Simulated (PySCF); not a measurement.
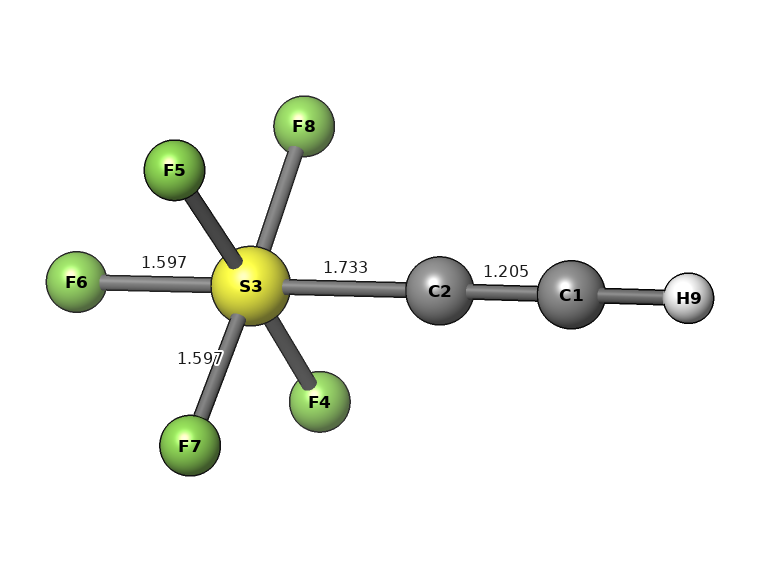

Bond lengths are marked in Å; every bond is drawn as one stick. Computed geometry: PBE0-D3(BJ)/def2-SVP optimisation. No frequency run is at hand to confirm it as a minimum.

Which of the marked bonds are single, double, triple or aromatic?

Answer. C1–C2 triple; C2–S3 single; S3–F6 single; S3–F7 single.

Give the structure as SMILES.

Answer. C#CS(F)(F)(F)(F)F

The PBE0-D3(BJ)/def2-SVP geometry optimisation behind this (9 atoms in its input) took 62 s of wall time on one thread (processor not recorded).
